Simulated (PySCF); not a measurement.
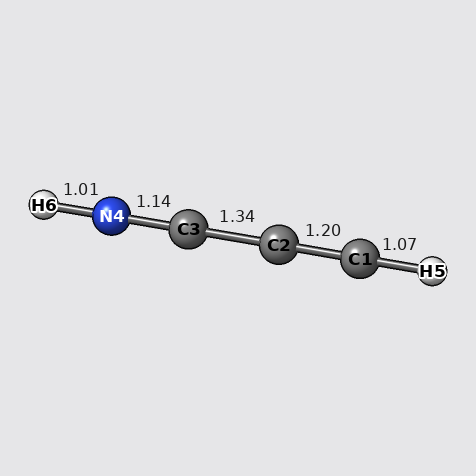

The numbers beside the sticks are distances in Å. Sticks don't show bond order. Charge +1, singlet. The geometry was computed by an optimisation with PBE0-D3(BJ)/def2-TZVP. No frequency run is at hand to confirm it as a minimum.

Q: Which of the marked bonds are single, double, triple or aromatic?

A: C1–C2 triple; C1–H5 single; C2–C3 single; C3–N4 triple; N4–H6 single. This is one Lewis structure.

Q: Write the SMILES.

A: C#CC#[NH+]

Timing: the PBE0-D3(BJ)/def2-TZVP geometry optimisation behind this (6 atoms in its input) took 56 s on one thread of Arm Neoverse N1, with a peak memory of 0.55 GiB. The host was shared with other jobs, which can slow a run.
